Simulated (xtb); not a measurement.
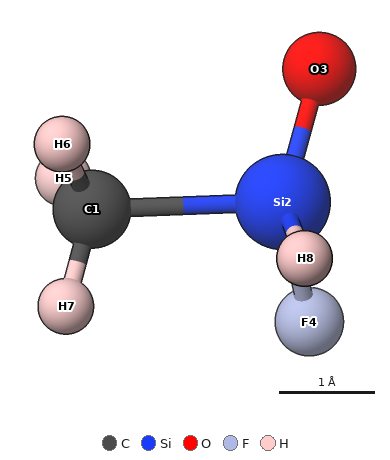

**Figure 1.** The input geometry (ball-and-stick view, seen at a tilt; atoms are numbered from 1 in the order of the input).

**Frequency calculation, with input and output: CH$_{4}$FOSi**

CH$_{4}$FOSi, multiplicity 2, computed with GFN2-xTB (xtb 6.7.1).

The geometry was optimised with GFN2-xTB.

The input (coord):
```
$coord
     -0.757704586930      1.715814629376     -0.300164097636  c
      0.933959342574     -1.612654480233      0.396540129991  si
      3.766072988289     -1.155302963551      0.363545511856  o
     -0.372181560245     -3.302107430171     -1.781104666982  f
      0.092464299278      2.338403798396     -2.043701009260  h
     -0.309045810421      2.947386939318      1.256573386570  h
     -2.754408107471      1.353346261412     -0.486075353776  h
     -0.599137667813     -2.284867857285      2.594404996499  h
$end
```

File detailed.inp:
```
$symmetry
   desy=0.0001
$end
```

Run on 1 thread of Intel Xeon @ 2.70GHz, 189 GiB of memory available, shared host.

Run as:
```bash
xtb coord -c 0 --uhf 1 --input detailed.inp --hess --gfn 2 --parallel 1 | tee run.log
```

Log:
```
* xtb version 6.7.1
   ID    Z sym.   atoms
    1    6 c      1
    2   14 si     2
    3    8 o      3
    4    9 f      4
    5    1 h      5-8

           -------------------------------------------------
          |                Calculation Setup                |
           -------------------------------------------------

          program call               : xtb coord -c 0 --uhf 1 --input detailed.inp --hess --gfn 2 --parallel 1
          coordinate file            : coord
          omp threads                :                     1

           -------------------------------------------------
          |                 G F N 2 - x T B                 |
           -------------------------------------------------

      * Hamiltonian:
        H0-scaling (s, p, d)           1.850000    2.230000    2.230000
        zeta-weighting                 0.500000
      * Dispersion:
        s8                             2.700000
        a1                             0.520000
        a2                             5.000000
        s9                             5.000000
      * Repulsion:
        kExp                           1.500000    1.000000
        rExp                           1.000000
      * Coulomb:
        alpha                          2.000000
        third order                    shell-resolved
        anisotropic                    true
        a3                             3.000000
        a5                             4.000000
        cn-shift                       1.200000
        cn-exp                         4.000000
        max-rad                        5.000000

          ...................................................
          :                      SETUP                      :
          :.................................................:
          :  # basis functions                  26          :
          :  # atomic orbitals                  25          :
          :  # shells                           13          :
          :  # electrons                        25          :
          :  max. iterations                   250          :
          :  Hamiltonian                  GFN2-xTB          :
          :  restarted?                      false          :
          :  GBSA solvation                  false          :
          :  PC potential                    false          :
          :  electronic temp.          300.0000000     K    :
          :  accuracy                    1.0000000          :
          :  -> integral cutoff          0.2500000E+02      :
          :  -> integral neglect         0.1000000E-07      :
          :  -> SCF convergence          0.1000000E-05 Eh   :
          :  -> wf. convergence          0.1000000E-03 e    :
          :  Broyden damping             0.4000000          :
          :  net charge                          0          :
          :  unpaired electrons                  1          :
          ...................................................

 iter      E             dE          RMSdq      gap      omega  full diag
   1    -14.7632796 -0.147633E+02  0.928E+00    7.48       0.0  T
   2    -14.7791514 -0.158718E-01  0.708E+00    6.81       1.0  T
   3    -14.8034246 -0.242732E-01  0.448E+00    6.90       1.0  T
   4    -14.8516441 -0.482195E-01  0.198E+00    6.85       1.0  T
   5    -14.8526304 -0.986249E-03  0.171E+00    6.96       1.0  T
   6    -14.8516433  0.987084E-03  0.915E-01    6.90       1.0  T
   7    -14.8540660 -0.242269E-02  0.228E-01    7.20       1.0  T
   8    -14.8538347  0.231253E-03  0.268E-01    7.25       1.0  T
   9    -14.8541021 -0.267335E-03  0.406E-02    7.18       1.0  T
  10    -14.8541055 -0.341168E-05  0.230E-02    7.17       1.5  T
  11    -14.8541068 -0.129861E-05  0.195E-02    7.17       1.8  T
  12    -14.8541077 -0.893635E-06  0.334E-03    7.17      10.6  T
  13    -14.8541077 -0.459985E-07  0.198E-03    7.17      17.8  T
  14    -14.8541077 -0.209587E-07  0.338E-04    7.17     104.6  T
  15    -14.8541077 -0.341036E-09  0.215E-04    7.17     164.4  T

   *** convergence criteria satisfied after 15 iterations ***

         #    Occupation            Energy/Eh            Energy/eV
      -------------------------------------------------------------
         1        2.0000           -0.8525955             -23.2003
       ...           ...                  ...                  ...
         7        2.0000           -0.5117674             -13.9259
         8        2.0000           -0.5106694             -13.8960
         9        2.0000           -0.5078780             -13.8201
        10        2.0000           -0.4677968             -12.7294
        11        2.0000           -0.4655412             -12.6680
        12        2.0000           -0.4514581             -12.2848
        13        1.0000           -0.4171135             -11.3502 (HOMO)
        14                         -0.1537047              -4.1825 (LUMO)
        15                         -0.1115523              -3.0355
        16                         -0.0770258              -2.0960
        17                          0.0270702               0.7366
        18                          0.0594383               1.6174
       ...                                ...                  ...
        25                          0.9922353              27.0001
      -------------------------------------------------------------
                  HL-Gap            0.2634087 Eh            7.1677 eV
             Fermi-level           -0.3598474 Eh           -9.7919 eV

 SCC (total)                   0 d,  0 h,  0 min,  0.005 sec
 SCC setup                      ...        0 min,  0.000 sec (  1.620%)
 Dispersion                     ...        0 min,  0.000 sec (  0.718%)
 classical contributions        ...        0 min,  0.000 sec (  0.257%)
 integral evaluation            ...        0 min,  0.001 sec ( 13.863%)
 iterations                     ...        0 min,  0.003 sec ( 58.061%)
 molecular gradient             ...        0 min,  0.001 sec ( 23.618%)
 printout                       ...        0 min,  0.000 sec (  1.686%)

         :::::::::::::::::::::::::::::::::::::::::::::::::::::
         ::                     SUMMARY                     ::
         :::::::::::::::::::::::::::::::::::::::::::::::::::::
         :: total energy             -14.739415448971 Eh    ::
         :: gradient norm              0.000026681182 Eh/a0 ::
         :: HOMO-LUMO gap              7.167715902166 eV    ::
         ::.................................................::
         :: SCC energy               -14.854106640530 Eh    ::
         :: -> isotropic ES            0.048427201227 Eh    ::
         :: -> anisotropic ES          0.007757724972 Eh    ::
         :: -> anisotropic XC         -0.006072594898 Eh    ::
         :: -> dispersion             -0.003482332657 Eh    ::
         :: repulsion energy           0.114691191558 Eh    ::
         :: add. restraining           0.000000000000 Eh    ::
         :: total charge               0.000000000000 e     ::
         :::::::::::::::::::::::::::::::::::::::::::::::::::::

           -------------------------------------------------
          |                Numerical Hessian                |
           -------------------------------------------------
step length          :   0.00500
SCC accuracy         :   0.30000
Hessian scale factor :   1.00000
frozen atoms in %    :   0.00000    0
RMS gradient         :   0.00003
estimated CPU  time      0.00 min

writing file <hessian>.

 projected vibrational frequencies (cm⁻¹)
eigval :       -0.00     0.00     0.00     0.00     0.00     0.00
eigval :       96.47   153.08   193.63   277.78   467.40   594.94
eigval :      660.36   735.27   741.87   790.26  1161.65  1306.24
eigval :     1397.67  1412.46  2220.08  3084.67  3128.14  3139.84
           -------------------------------------------------
          |                Property Printout                |
           -------------------------------------------------

    * Orbital Energies and Occupations

         #    Occupation            Energy/Eh            Energy/eV
      -------------------------------------------------------------
         1        2.0000           -0.8525951             -23.2003
         2        2.0000           -0.7203705             -19.6023
         3        2.0000           -0.6266771             -17.0528
         4        2.0000           -0.5893875             -16.0381
         5        2.0000           -0.5222857             -14.2121
         6        2.0000           -0.5218628             -14.2006
         7        2.0000           -0.5117671             -13.9259
         8        2.0000           -0.5106691             -13.8960
         9        2.0000           -0.5078780             -13.8201
        10        2.0000           -0.4677977             -12.7294
        11        2.0000           -0.4655421             -12.6680
        12        2.0000           -0.4514594             -12.2848
        13        1.0000           -0.4171133             -11.3502 (HOMO)
        14                         -0.1537032              -4.1825 (LUMO)
        15                         -0.1115510              -3.0355
        16                         -0.0770246              -2.0959
        17                          0.0270712               0.7366
        18                          0.0594389               1.6174
        19                          0.1191356               3.2418
        20                          0.1561049               4.2478
        21                          0.2013247               5.4783
        22                          0.2121670               5.7734
        23                          0.6142543              16.7147
        24                          0.8270365              22.5048
        25                          0.9922361              27.0001
      -------------------------------------------------------------
                  HL-Gap            0.2634100 Eh            7.1678 eV
             Fermi-level           -0.3598473 Eh           -9.7919 eV

     #   Z          covCN         q      C6AA      α(0)
     1   6 c        3.624    -0.126    23.408     6.972
     2  14 si       3.241     0.559   129.238    23.569
     3   8 o        0.771    -0.368    21.096     6.156
     4   9 f        0.705    -0.276    12.058     4.100
     5   1 h        0.926     0.072     2.059     2.244
     6   1 h        0.926     0.062     2.177     2.307
     7   1 h        0.926     0.070     2.086     2.259
     8   1 h        0.919     0.007     2.939     2.681

 Mol. C6AA /au·bohr⁶  :        886.633383
 Mol. C8AA /au·bohr⁸  :      30596.818572
 Mol. α(0) /au        :         50.288026

Wiberg/Mayer (AO) data.
largest (>0.10) Wiberg bond orders for each atom

 ---------------------------------------------------------------------------
     #   Z sym  total        # sym  WBO       # sym  WBO       # sym  WBO
 ---------------------------------------------------------------------------
     1   6 c    3.744 --     6 h    1.003     7 h    0.997     5 h    0.997
                             2 si   0.508     3 o    0.144
     2  14 si   4.307 --     3 o    1.991     4 f    1.050     8 h    0.783
                             1 c    0.508
     3   8 o    2.291 --     2 si   1.991     1 c    0.144
     4   9 f    1.185 --     2 si   1.050
     5   1 h    0.995 --     1 c    0.997
     6   1 h    0.996 --     1 c    1.003
     7   1 h    0.995 --     1 c    0.997
     8   1 h    0.985 --     2 si   0.783
 ---------------------------------------------------------------------------

Topologies differ in total number of bonds
Writing topology from bond orders to xtbtopo.mol

molecular dipole:
                 x           y           z       tot (Debye)
 q only:       -0.877       0.649       0.531
   full:       -1.467       0.800       0.524       4.451
molecular quadrupole (traceless):
                xx          xy          yy          xz          yz          zz
 q only:       -3.459       0.442       1.029      -0.696      -2.946       2.431
  q+dip:       -4.355       2.196       0.681      -1.979      -3.432       3.674
Molecule has no symmetry elements
It seems to be the C1 point group
   full:       -6.598       0.585       2.983      -1.329      -3.952       3.615

           -------------------------------------------------
          |               Frequency Printout                |
           -------------------------------------------------
 projected vibrational frequencies (cm⁻¹)
eigval :       -0.00     0.00     0.00     0.00     0.00     0.00
eigval :       96.47   153.08   193.63   277.78   467.40   594.94
eigval :      660.36   735.27   741.87   790.26  1161.65  1306.24
eigval :     1397.67  1412.46  2220.08  3084.67  3128.14  3139.84
 reduced masses (amu)
   1: 11.38   2: 17.80   3: 20.01   4: 14.93   5: 17.87   6: 19.27   7:  1.72   8: 14.81
   9: 18.20  10: 20.05  11: 16.10  12:  2.67  13:  2.74  14:  2.25  15:  4.09  16: 19.81
  17:  3.10  18: 19.82  19:  1.85  20:  1.83  21:  1.82  22:  1.19  23:  2.04  24:  2.03
 IR intensities (km·mol⁻¹)
   1:  4.80   2:  5.68   3:  0.43   4:  2.89   5:  2.92   6:  1.25   7:  0.17   8:  5.65
   9: 26.44  10: 57.15  11:  7.28  12: 18.83  13: 52.95  14:  0.88  15:  0.59  16:184.98
  17: 31.89  18: 89.13  19:  5.82  20:  8.24  21: 40.95  22:  4.92  23:  3.25  24:  5.35
 Raman intensities (Ä⁴*amu⁻¹)
   1:  0.00   2:  0.00   3:  0.00   4:  0.00   5:  0.00   6:  0.00   7:  0.00   8:  0.00
   9:  0.00  10:  0.00  11:  0.00  12:  0.00  13:  0.00  14:  0.00  15:  0.00  16:  0.00
  17:  0.00  18:  0.00  19:  0.00  20:  0.00  21:  0.00  22:  0.00  23:  0.00  24:  0.00
 output can be read by thermo (or use thermo option).
 writing <g98.out> molden fake output.
 recommended (thermochemical) frequency scaling factor: 1.0
           -------------------------------------------------
          |             Thermodynamic Functions             |
           -------------------------------------------------

c1  symmetry found (for desy threshold:  0.10E-03) used in thermo

          ...................................................
          :                      SETUP                      :
          :.................................................:
          :  # frequencies                          18      :
          :  # imaginary freq.                       0      :
          :  linear?                             false      :
          :  only rotor calc.                    false      :
          :  symmetry                               c1      :
          :  rotational number                       1      :
          :  scaling factor                  1.0000000      :
          :  rotor cutoff                   50.0000000 cm⁻¹ :
          :  imag. cutoff                  -20.0000000 cm⁻¹ :
          :.................................................:

    mode    ω/cm⁻¹     T·S(HO)/kcal·mol⁻¹    T·S(FR)/kcal·mol⁻¹   T·S(vib)
   ------------------------------------------------------------------------
       1     96.47    -1.05078 ( 93.27%)    -0.86131 (  6.73%)    -1.03803
       2    153.08    -0.78522 ( 98.87%)    -0.72475 (  1.13%)    -0.78454
       3    193.63    -0.65379 ( 99.56%)    -0.65520 (  0.44%)    -0.65380
       4    277.78    -0.46133 ( 99.90%)    -0.54837 (  0.10%)    -0.46142
   ------------------------------------------------------------------------

   temp. (K)  partition function   enthalpy   heat capacity  entropy
                                   cal/mol     cal/K/mol   cal/K/mol   J/K/mol
 298.15  VIB   15.5                 2047.827     13.379     12.267
         ROT  0.687E+05              888.752      2.981     25.113
         INT  0.106E+07             2936.579     16.359     37.380
         TR   0.681E+27             1481.254      4.968     39.002
         TOT                        4417.8332    21.3276    76.3825   319.5845

       T/K    H(0)-H(T)+PV         H(T)/Eh          T*S/Eh         G(T)/Eh
   ------------------------------------------------------------------------
    298.15    0.704027E-02    0.561617E-01    0.362918E-01    0.198699E-01
   ------------------------------------------------------------------------

         :::::::::::::::::::::::::::::::::::::::::::::::::::::
         ::                  THERMODYNAMIC                  ::
         :::::::::::::::::::::::::::::::::::::::::::::::::::::
         :: total free energy         -14.719545592818 Eh   ::
         ::.................................................::
         :: total energy              -14.739415449291 Eh   ::
         :: zero point energy           0.049121399430 Eh   ::
         :: G(RRHO) w/o ZPVE           -0.029251542957 Eh   ::
         :: G(RRHO) contrib.            0.019869856473 Eh   ::
         :::::::::::::::::::::::::::::::::::::::::::::::::::::

           -------------------------------------------------
          | TOTAL ENERGY              -14.739415449291 Eh   |
          | TOTAL ENTHALPY            -14.683253784460 Eh   |
          | TOTAL FREE ENERGY         -14.719545592818 Eh   |
          | GRADIENT NORM               0.000026331367 Eh/α |
          | HOMO-LUMO GAP               7.167751458372 eV   |
           -------------------------------------------------

------------------------------------------------------------------------
------------------------------------------------------------------------
 total:
 *  cpu-time:     0 d,  0 h,  0 min,  0.159 sec
 * ratio c/w:     0.989 speedup
 SCF:
 *  cpu-time:     0 d,  0 h,  0 min,  0.005 sec
 * ratio c/w:     0.989 speedup
 analytical hessian:
 *  cpu-time:     0 d,  0 h,  0 min,  0.144 sec
 * ratio c/w:     0.989 speedup
```

File vibspectrum:
```
$vibrational spectrum
#  mode     symmetry     wave number   IR intensity    selection rules
#                         cm**(-1)      (km*mol⁻¹)        IR
     1                      -0.00         0.00000          -
     2                       0.00         0.00000          -
     3                       0.00         0.00000          -
     4                       0.00         0.00000          -
     5                       0.00         0.00000          -
     6                       0.00         0.00000          -
     7        a             96.47         0.16520         YES
     8        a            153.08         5.65003         YES
     9        a            193.63        26.44280         YES
    10        a            277.78        57.14890         YES
    11        a            467.40         7.27591         YES
    12        a            594.94        18.82967         YES
    13        a            660.36        52.94941         YES
    14        a            735.27         0.87634         YES
    15        a            741.87         0.59061         YES
    16        a            790.26       184.98436         YES
    17        a           1161.65        31.88973         YES
    18        a           1306.24        89.13356         YES
    19        a           1397.67         5.81804         YES
    20        a           1412.46         8.24302         YES
    21        a           2220.08        40.94902         YES
    22        a           3084.67         4.92264         YES
    23        a           3128.14         3.24891         YES
    24        a           3139.84         5.35336         YES
$end
```

Standard error:
```
normal termination of xtb
```

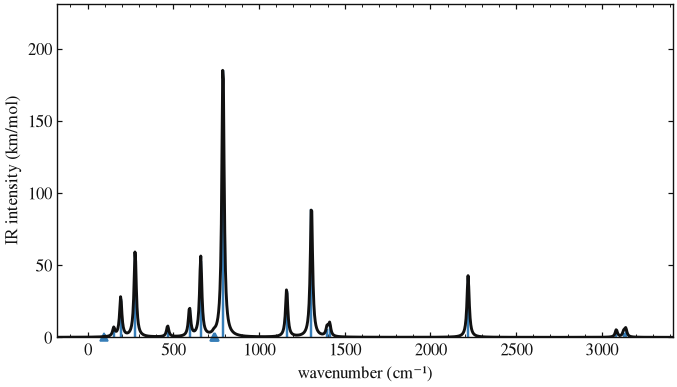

**Figure 2.** Harmonic infrared spectrum, unscaled: sticks (degenerate modes added up, dark ones marked on the axis) with a Lorentzian envelope of 16 cm⁻¹ full width, scaled to the tallest stick. 18 modes from 96 to 3140 cm⁻¹, none imaginary. The strongest line is at 790 cm⁻¹ (185 km/mol).

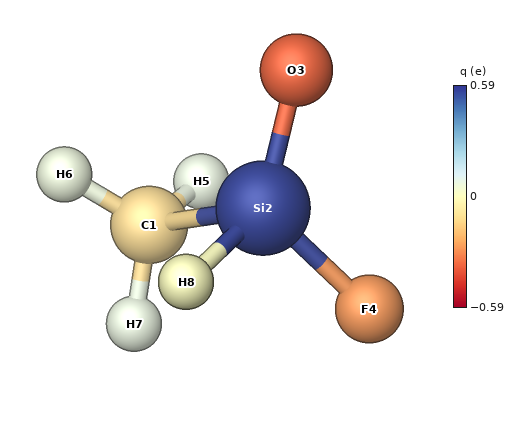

**Figure 3.** Mulliken charges, as the colour of each atom (ball-and-stick view, seen at a tilt; atoms are numbered from 1 in the order of the input). By element: C −0.13, Si +0.56, O −0.37, F −0.28 and H +0.01 to +0.07 e.

Key numbers:

```tsv
quantity	value
outcome	converged
electrons treated	25
total energy	−14.739415 hartree
dispersion energy	−0.003482 hartree
basis functions	26
zero-point energy	0.049121 hartree
dipole moment	4.45 D
wavenumbers, lowest and highest	96 and 3140 cm⁻¹
peak memory	0.072 GiB
```

Notes:

Settings chosen away from the usual ones: method = gfn2-xtb; task = frequencies; x = {"symmetry_threshold": 0.0001}; geo = {"prev": "A"}. The record of the run, not the program, notes: no spin polarisation: high-spin states lie too high.
